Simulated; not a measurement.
# Scatterers in a linear Zr chain, part 3 of 7

Which defect blocks the current most, and in which spin?

DFT PBE, plane waves, PAW; relaxation of a chain's period (the session's first sound run).

So far, absolute moment (μB): step 2 (the relaxed wire) 0.545; step 3 (channels of the lead, other starting moments, k-mesh 1×1×32) 0.505.

### 4. Relaxation of the scattering region, 13 atoms, defect S placed at the side, bridge site

This step: DFT PBE, plane waves, PAW; relaxation of a junction in a chain, ends held.

System of this step: linear Zr chain, S placed at the side, bridge site. The cell holds 13 atoms: 12 Zr and 1 S. Its edges and angles: a = 7.500 Å, b = 7.500 Å, c = 30.462 Å, α = 90.0°, β = 90.0°, γ = 90.0°. Regions: held atoms, 7 atoms (7 Zr); free atoms, 6 atoms (5 Zr and 1 S). Vacuum lies along a and b. The structure's axis is c.

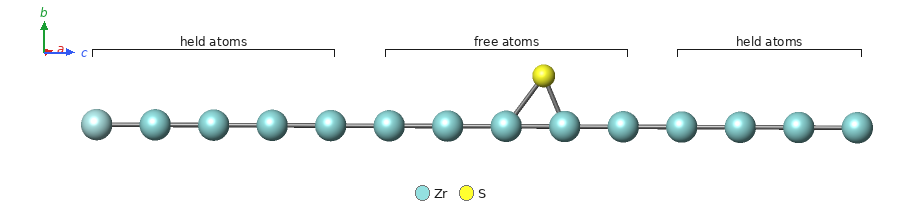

The cell of this step (zirconium light teal, sulfur yellow). Some periodic images of atoms are drawn too.

6 atoms at the defect are free to relax, while 7 stay where the perfect chain has them, so that the ends still repeat as a lead.

input.yaml reads:

```yaml
crystal:
  lattice:
    - [7.5, 0.0, 0.0]
    - [0.0, 7.5, 0.0]
    - [0.0, 0.0, 30.4623865615]
  atoms:
    - { symbol: Zr, position: [0.5, 0.5, 0.0], spin: 0.55 }
    - { symbol: Zr, position: [0.5, 0.5, 0.083333333], spin: 0.55 }
    - { symbol: Zr, position: [0.5, 0.5, 0.166666667], spin: 0.55 }
    - { symbol: Zr, position: [0.5, 0.5, 0.25], spin: 0.55 }
    - { symbol: Zr, position: [0.5, 0.5, 0.333333333], spin: 0.55 }
    - { symbol: Zr, position: [0.5, 0.5, 0.416666667], spin: 0.55 }
    - { symbol: Zr, position: [0.5, 0.5, 0.5], spin: 0.55 }
    - { symbol: Zr, position: [0.5, 0.5, 0.583333333], spin: 0.55 }
    - { symbol: Zr, position: [0.5, 0.5, 0.666666667], spin: 0.55 }
    - { symbol: Zr, position: [0.5, 0.5, 0.75], spin: 0.55 }
    - { symbol: Zr, position: [0.5, 0.5, 0.833333333], spin: 0.55 }
    - { symbol: Zr, position: [0.5, 0.5, 0.916666667], spin: 0.55 }
    - { symbol: S, position: [0.5, 0.789916455, 0.553426543] }
magnetization:
  spin_polarized: true
kpoints:
  mp_grid: { grid: [1, 1, 2] }
scf:
  occupations: { method: fermi_dirac, width: 0.05 }
hamiltonian:
  xc: pbe
relax:
  constraints: [{ sites: [0, 1, 2, 3, 9, 10, 11] }]
  f_tol: 0.03
  max_steps: 40
```

The run is started by

```sh
> dft run input.yaml --threads 4 --pin off --max-ram 8192MiB --backend cpu --events-out ev --progress --plain --runs-dir out
```

Numbers of over 12 decimals in the logs are rounded to 6 here.

The program printed:

```text
[...]
Crystal: 13 atoms, lattice volume = 1713.509 Å³
Basis set: ecut = 420 eV, 33597 PW (Γ), exchange–correlation on 108×108×432 points (8 copies of the dense FFT grid, shifted against one another)
Bands: 94, of which v1, the nominal top of the filled ones, is band 75 counted from 1 (74 counted from 0)
Symmetry: 2 space group operations
[...]
k-points: 2
[...]
Starting moments: Σ|m| = 6.6 μB on 12 of 13 sites
[...]
SCF iter   1: F=—  HF=-51063.863488 eV  |F-HF|=—  |Δ(HF+E_count)|=         —  Δρ=1.71e-2 (↑1.53e-2 ↓1.71e-2)  dr2=3.97e1  dr2_m=6.59e-2  M=5.288 μB ∫|m|=5.334 μB  β_m=0.30  ethr=3.10e-3  ⟨swp⟩=6.8  Hψ=1326  notcnv=0
[...]
SCF iter  30: F=-51067.142616 eV  HF=-51067.142616 eV  |F-HF|=3.27e-7  |Δ(HF+E_count)|=   4.34e-6  Δρ=3.37e-6 (↑3.37e-6 ↓2.87e-6)  dr2=2.98e-7  dr2_m=1.27e-7  M=6.092 μB ∫|m|=6.171 μB  ethr=9.94e-10  ⟨swp⟩=4.0  Hψ=892  notcnv=0
SCF 1 converged in 30 iterations: F = -51067.142616 eV  dr2 = 2.98e-7
[...]
relax step   1: F+E_penalty+E_count = -51067.14261588 eV  Δ(F+E_penalty+E_count) = +0.000e0 eV  max|allowed force component| = 8.805e-1 eV/Å  Δτ_max = 0.0000 Å  (30 SCF iters, dr2 threshold 2.25e-5 eV, accepted)
[...]
Starting moments: Σ|m| = 6.6 μB on 12 of 13 sites; this step starts from the density that it was given
[...]
SCF iter  13: F=-51067.407647 eV  HF=-51067.407646 eV  |F-HF|=6.98e-7  |Δ(HF+E_count)|=   5.60e-6  Δρ=5.07e-6 (↑5.07e-6 ↓4.12e-6)  dr2=5.62e-7  dr2_m=2.88e-7  M=6.093 μB ∫|m|=6.209 μB  ethr=1.03e-9  ⟨swp⟩=1.0  Hψ=1137  notcnv=0
SCF 2 converged in 13 iterations: F = -51067.407647 eV  dr2 = 5.62e-7
[...]
relax step   2: F+E_penalty+E_count = -51067.40764693 eV  Δ(F+E_penalty+E_count) = -2.650e-1 eV  max|allowed force component| = 7.479e-1 eV/Å  Δτ_max = 0.1948 Å  (13 SCF iters, dr2 threshold 4.85e-5 eV, accepted)
[...]
SCF iter  12: F=-51067.570662 eV  HF=-51067.570662 eV  |F-HF|=2.72e-7  |Δ(HF+E_count)|=   2.76e-6  Δρ=4.03e-6 (↑4.03e-6 ↓3.06e-6)  dr2=9.06e-7  dr2_m=1.58e-7  M=5.255 μB ∫|m|=5.512 μB  ethr=5.87e-10  ⟨swp⟩=1.0  Hψ=1279  notcnv=0
SCF 3 converged in 12 iterations: F = -51067.570662 eV  dr2 = 9.06e-7
relax step   3: F+E_penalty+E_count = -51067.57066160 eV  Δ(F+E_penalty+E_count) = -1.630e-1 eV  max|allowed force component| = 4.298e-1 eV/Å  Δτ_max = 0.1920 Å  (12 SCF iters, dr2 threshold 3.50e-5 eV, accepted)
[... from here on, the SCF cycles and remarks between the steps are left out ...]
relax step   4: F+E_penalty+E_count = -51067.76284340 eV  Δ(F+E_penalty+E_count) = -1.922e-1 eV  max|allowed force component| = 5.282e-1 eV/Å  Δτ_max = 0.1976 Å  (14 SCF iters, dr2 threshold 6.10e-5 eV, accepted)
relax step   5: F+E_penalty+E_count = -51067.93399502 eV  Δ(F+E_penalty+E_count) = -1.712e-1 eV  max|allowed force component| = 5.563e-1 eV/Å  Δτ_max = 0.1989 Å  (13 SCF iters, dr2 threshold 9.21e-5 eV, accepted)
relax step   6: F+E_penalty+E_count = -51068.08555950 eV  Δ(F+E_penalty+E_count) = -1.516e-1 eV  max|allowed force component| = 5.838e-1 eV/Å  Δτ_max = 0.1936 Å  (15 SCF iters, dr2 threshold 1.00e-4 eV, accepted)
relax step   7: F+E_penalty+E_count = -51068.16308784 eV  Δ(F+E_penalty+E_count) = -7.753e-2 eV  max|allowed force component| = 6.823e-1 eV/Å  Δτ_max = 0.1947 Å  (62 SCF iters, dr2 threshold 1.00e-4 eV, accepted)
relax step   8: F+E_penalty+E_count = -51068.26779769 eV  Δ(F+E_penalty+E_count) = -1.047e-1 eV  max|allowed force component| = 7.660e-1 eV/Å  Δτ_max = 0.2000 Å  (12 SCF iters, dr2 threshold 1.00e-4 eV, accepted)
relax step   9: F+E_penalty+E_count = -51068.36445531 eV  Δ(F+E_penalty+E_count) = -9.666e-2 eV  max|allowed force component| = 6.764e-1 eV/Å  Δτ_max = 0.1910 Å  (12 SCF iters, dr2 threshold 1.00e-4 eV, accepted)
relax step  10: F+E_penalty+E_count = -51068.46584637 eV  Δ(F+E_penalty+E_count) = -1.014e-1 eV  max|allowed force component| = 3.409e-1 eV/Å  Δτ_max = 0.1937 Å  (12 SCF iters, dr2 threshold 1.00e-4 eV, accepted)
relax step  11: F+E_penalty+E_count = -51068.51466004 eV  Δ(F+E_penalty+E_count) = -4.881e-2 eV  max|allowed force component| = 2.557e-1 eV/Å  Δτ_max = 0.1914 Å  (15 SCF iters, dr2 threshold 2.95e-5 eV, accepted)
relax step  12: F+E_penalty+E_count = -51068.55011221 eV  Δ(F+E_penalty+E_count) = -3.545e-2 eV  max|allowed force component| = 3.780e-1 eV/Å  Δτ_max = 0.1692 Å  (16 SCF iters, dr2 threshold 1.66e-5 eV, accepted)
relax step  13: F+E_penalty+E_count = -51068.59292039 eV  Δ(F+E_penalty+E_count) = -4.281e-2 eV  max|allowed force component| = 1.675e-1 eV/Å  Δτ_max = 0.1656 Å  (14 SCF iters, dr2 threshold 8.04e-5 eV, accepted)
relax step  14: F+E_penalty+E_count = -51068.63376464 eV  Δ(F+E_penalty+E_count) = -4.084e-2 eV  max|allowed force component| = 1.658e-1 eV/Å  Δτ_max = 0.1985 Å  (15 SCF iters, dr2 threshold 5.51e-6 eV, accepted)
relax step  15: F+E_penalty+E_count = -51068.66817790 eV  Δ(F+E_penalty+E_count) = -3.441e-2 eV  max|allowed force component| = 3.037e-1 eV/Å  Δτ_max = 0.1976 Å  (17 SCF iters, dr2 threshold 5.40e-6 eV, accepted)
relax step  16: F+E_penalty+E_count = -51068.70926070 eV  Δ(F+E_penalty+E_count) = -4.108e-2 eV  max|allowed force component| = 3.086e-1 eV/Å  Δτ_max = 0.1937 Å  (15 SCF iters, dr2 threshold 9.04e-5 eV, accepted)
relax step  17: F+E_penalty+E_count = -51068.75907031 eV  Δ(F+E_penalty+E_count) = -4.981e-2 eV  max|allowed force component| = 1.666e-1 eV/Å  Δτ_max = 0.1935 Å  (18 SCF iters, dr2 threshold 9.53e-5 eV, accepted)
relax step  18: F+E_penalty+E_count = -51068.76963108 eV  Δ(F+E_penalty+E_count) = -1.056e-2 eV  max|allowed force component| = 4.674e-1 eV/Å  Δτ_max = 0.1941 Å  (19 SCF iters, dr2 threshold 8.08e-6 eV, accepted)
relax step  19: F+E_penalty+E_count = -51068.79884268 eV  Δ(F+E_penalty+E_count) = -2.921e-2 eV  max|allowed force component| = 9.195e-2 eV/Å  Δτ_max = 0.0886 Å  (10 SCF iters, dr2 threshold 6.36e-5 eV, accepted)
relax step  20: F+E_penalty+E_count = -51068.80376474 eV  Δ(F+E_penalty+E_count) = -4.922e-3 eV  max|allowed force component| = 3.365e-1 eV/Å  Δτ_max = 0.1621 Å  (29 SCF iters, accepted)
relax step  21: F+E_penalty+E_count = -51068.81962403 eV  Δ(F+E_penalty+E_count) = -1.586e-2 eV  max|allowed force component| = 1.593e-1 eV/Å  Δτ_max = 0.1971 Å  (28 SCF iters, dr2 threshold 7.08e-6 eV, accepted)
relax step  22: F+E_penalty+E_count = -51068.82689561 eV  Δ(F+E_penalty+E_count) = -7.272e-3 eV  max|allowed force component| = 1.080e-1 eV/Å  Δτ_max = 0.1925 Å  (18 SCF iters, dr2 threshold 5.69e-6 eV, accepted)
relax step  23: F+E_penalty+E_count = -51068.83363899 eV  Δ(F+E_penalty+E_count) = -6.743e-3 eV  max|allowed force component| = 1.016e-1 eV/Å  Δτ_max = 0.2000 Å  (15 SCF iters, dr2 threshold 2.61e-6 eV, accepted)
relax step  24: F+E_penalty+E_count = -51068.83581984 eV  Δ(F+E_penalty+E_count) = -2.181e-3 eV  max|allowed force component| = 3.908e-2 eV/Å  Δτ_max = 0.0703 Å  (11 SCF iters, dr2 threshold 4.75e-6 eV, accepted)
SCF iter   1: F=—  HF=-51068.834200 eV  |F-HF|=—  |Δ(HF+E_count)|=         —  Δρ=4.66e-4 (↑4.66e-4 ↓4.39e-4)  dr2=1.81e-2  dr2_m=5.12e-4  M=3.906 μB ∫|m|=5.596 μB  β_m=0.65  ethr=1.15e-4  ⟨swp⟩=3.8  Hψ=831  notcnv=0
[...]
SCF iter  18: F=-51068.836156 eV  HF=-51068.836156 eV  |F-HF|=6.88e-9  |Δ(HF+E_count)|=   8.00e-9  Δρ=2.64e-7 (↑2.64e-7 ↓2.42e-7)  dr2=9.42e-9  dr2_m=5.49e-10  M=3.906 μB ∫|m|=5.627 μB  ethr=2.27e-11  ⟨swp⟩=2.0  Hψ=1199  notcnv=0
[...]
SCF 25 converged in 18 iterations: F = -51068.836156 eV  dr2 = 9.42e-9
relax step  25: F+E_penalty+E_count = -51068.83615627 eV  Δ(F+E_penalty+E_count) = -3.364e-4 eV  max|allowed force component| = 7.753e-3 eV/Å  Δτ_max = 0.0324 Å  (18 SCF iters, accepted)
NSCF: frozen V_eff on 2 k-points
the band table was solved once a step of the walk had ended and its energy, with any forces and stress, was formed, with the checks that follow a solve (1693 applications of the Hamiltonian). They found nothing against the state; the energy, forces and stress were not computed again (output.eigenvalues in the input reference)
an SCF from ferrimagnetic starting moments (0.55, 0.55, 0.55, 0.55, 0.55, 0.55, 0.55, 0.55, 0.55, -0.76, 0.55, 0.55, 0.00 Bohr magnetons, atom by atom) was not made, so that it is not known whether that order lies lower: the deck asks for what bars it, or types moments that do (magnetization.spin_polarized, in the input reference, names some of the keys), or the run goes by scf.lower_state_search: light, the default, which as a rule tries one only behind a close that has lost an order of both signs, or on which an open d or half-filled 4f shell of a PAW file has lost a moment that was set nearer to Hund's than to what is left; [rest of the remark cut]
SCF converged after 18 iterations
Magnetization: 3.9064 μB (76.9532 up, 73.0468 down)
Absolute magnetization: 5.6505 μB (∫|ρ↑−ρ↓|, with the PAW one-centre terms)
[...]
Per-site moments (μB) at R_I (Å): [(0.175722, 1.047145), (0.229273, 1.047145), (0.148947, 1.047145), (0.119734, 1.047145), (0.00266353, 0.956267), (-0.086583, 0.956267), (-0.125056, 1.030687), (0.091295, 0.989570), (0.150738, 0.989570), (0.594707, 1.047145), (0.107962, 1.047145), (0.287803, 1.047145), (-0.00306334, 0.995029)]
Free energy (F): -51068.836156 eV
[...]
Internal energy: -51068.667826 eV  (E = F + TS)
E sigma→0 (E₀):  -51068.751991 eV
Entropy (-TS):   -0.168330 eV (-12.948 meV/atom)
Fermi energy:    -0.433987 eV
[...]
--- Forces (eV/Å), atoms counted from 1 ---
  atom   1  Zr     0.00000000     0.01692008     0.23698079
  atom   2  Zr     0.00000000    -0.01710584    -0.86708408
  atom   3  Zr     0.00000000     0.02639934     1.87000636
  atom   4  Zr     0.00000000     0.01420842    -0.74479609
  atom   5  Zr     0.00000000     0.00162827     0.00561043
  atom   6  Zr     0.00000000     0.00212559    -0.00009490
  atom   7  Zr     0.00000000    -0.00373718     0.00124959
  atom   8  Zr     0.00000000    -0.00289311     0.00058846
  atom   9  Zr     0.00000000     0.00455803    -0.00775324
  atom  10  Zr     0.00000000    -0.02785690     0.77479445
  atom  11  Zr     0.00000000     0.00413971    -1.71025377
  atom  12  Zr     0.00000000    -0.01540695     0.44117420
  atom  13  S      0.00000000    -0.00300135    -0.00039980
  max |Σ_I F_I| component: 2.24e-5 eV/Å
--- Band table (eV) ---
  k-point 0 ↑: bands = [... 71 lower, -0.7827, -0.7107, -0.6876, -0.6217, -0.5105, -0.4781, -0.4088, -0.3378, ... 15 higher]
  k-point 1 ↑: bands = [... 71 lower, -0.8086, -0.7445, -0.7000, -0.6171, -0.5102, -0.4367, -0.3499, -0.3280, ... 15 higher]
  k-point 0 ↓: bands = [... 71 lower, -0.6863, -0.6030, -0.3135, -0.2408, -0.1975, -0.1558, -0.0950, -0.0832, ... 15 higher]
  k-point 1 ↓: bands = [... 71 lower, -0.7527, -0.6290, -0.2451, -0.1971, -0.1738, -0.1443, -0.0951, -0.0924, ... 15 higher]
--- Relaxed structure (25 steps of the walk, 25 accepted, 0 SCFs on fresh bases) ---
  F+E_penalty+E_count = -51068.83615627 eV   max|allowed force component| = 7.753e-3 eV/Å
  atoms:
    - { symbol: Zr, position: [0.5, 0.5, 0.0] }
    - { symbol: Zr, position: [0.5, 0.5, 0.083333333] }
    - { symbol: Zr, position: [0.5, 0.5, 0.166666667] }
    - { symbol: Zr, position: [0.5, 0.5, 0.25] }
    - { symbol: Zr, position: [0.5, 0.566501, 0.353913] }
    - { symbol: Zr, position: [0.5, 0.716508, 0.420452] }
    - { symbol: Zr, position: [0.5, 0.467353, 0.474902] }
    - { symbol: Zr, position: [0.5, 0.291274, 0.556726] }
    - { symbol: Zr, position: [0.5, 0.447989, 0.625377] }
    - { symbol: Zr, position: [0.5, 0.5, 0.75] }
    - { symbol: Zr, position: [0.5, 0.5, 0.833333333] }
    - { symbol: Zr, position: [0.5, 0.5, 0.916666667] }
    - { symbol: S, position: [0.5, 0.612021, 0.550876] }
```

Elapsed: 14 min, on 4 threads of Arm Neoverse V2, shared host; peak memory 3.8 GiB.

The steps of the relaxation (22 of 25):

```tsv
step	energy less that of the first step (eV)	largest force component (eV/Å)
1	0.0000	0.8805
2	-0.2650	0.7479
3	-0.4280	0.4298
4	-0.6202	0.5282
6	-0.9429	0.5838
7	-1.0205	0.6823
8	-1.1252	0.7660
9	-1.2218	0.6764
10	-1.3232	0.3409
11	-1.3720	0.2556
12	-1.4075	0.3780
14	-1.4911	0.1658
15	-1.5256	0.3037
16	-1.5666	0.3086
17	-1.6165	0.1666
18	-1.6270	0.4674
19	-1.6562	0.0920
20	-1.6611	0.3365
22	-1.6843	0.1080
23	-1.6910	0.1016
24	-1.6932	0.0391
25	-1.6935	0.0078
```

The run keeps the 2 symmetry operations that it works with, so distortions that break them were not tested.

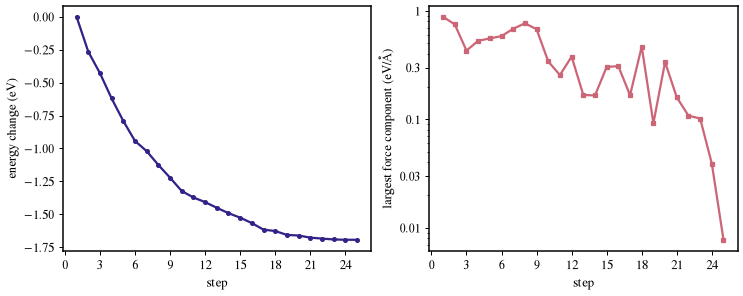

Energy and largest force along the relaxation.

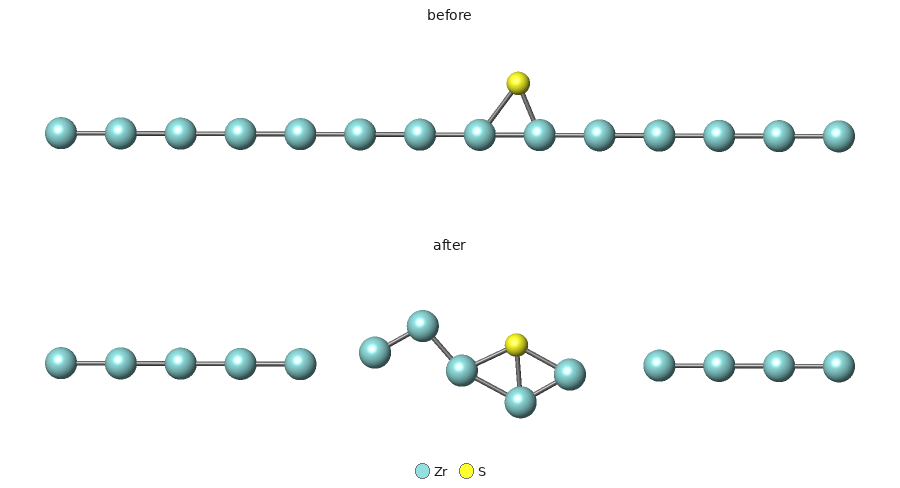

Before and after, at one scale.

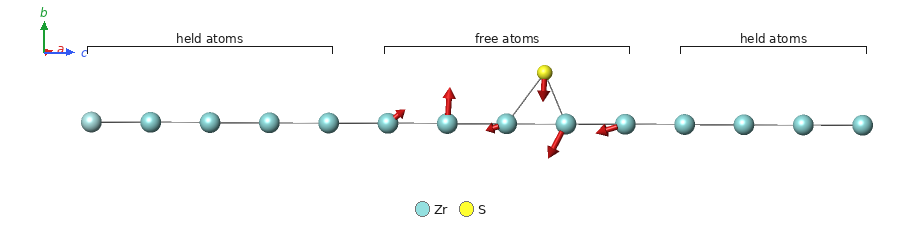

Displacements in the relaxation, scaled; the longest in the cell stands for 1.76 Å. Some periodic images of atoms are drawn too.

The atoms that moved most (Å):

```tsv
atom	dx	dy	dz	length
Zr8	0.000	-1.565	-0.811	1.763
Zr6	0.000	1.624	0.115	1.628
S13	0.000	-1.334	-0.078	1.336
Zr9	0.000	-0.390	-1.258	1.317
Zr7	0.000	-0.245	-0.765	0.803
Zr5	0.000	0.499	0.627	0.801
```

Numbers from this step:

| Property | Result |
| --- | --- |
| energy at zero smearing | -51068.7520 eV |
| total moment | 3.906 μB |
| absolute moment | 5.651 μB |

Site moment by atom:

```tsv
atom	site moment (μB)
Zr1	0.176
Zr2	0.229
Zr3	0.149
Zr4	0.120
Zr5	0.003
Zr6	-0.087
Zr7	-0.125
Zr8	0.091
Zr9	0.151
Zr10	0.595
Zr11	0.108
Zr12	0.288
S13	-0.003
```

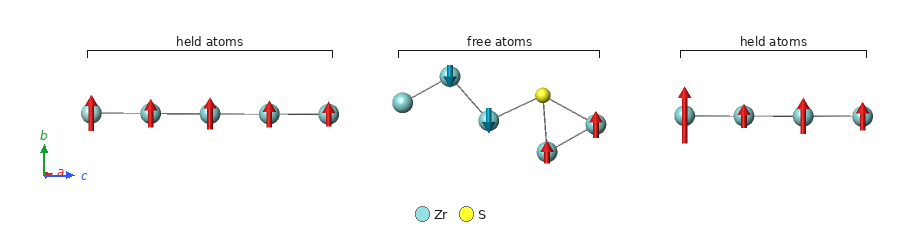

Site moment as arrows, the longest 0.595 μB. Up and down stand for the sign. Arrows give size and sign along the axis of quantisation, drawn up and down the page. Each arrow also spans its atom, so small moments look longer than they are. The two directions have two colours. Some periodic images of atoms are drawn too.

The largest force component on a free atom ends at 0.008 eV/Å, under the limit of 0.03. S ends nearest to Zr at 2.41 Å, Zr at 2.56 Å and Zr at 2.58 Å. 5 atoms of the wire itself, hydrogen apart, moved by over 0.45 Å, up to 1.76 Å.

(Part 3 of 7 ends here.)

[Logs are printed without paths, hosts, clocks, repeated set-up lines and the standing remarks that a program may print on its own settings, such as how far it seeks lower states.]

[Hosts, paths, dates, database ids (printed as entryN), source tags and the programs' standing remarks are cut or masked in the printed files.]
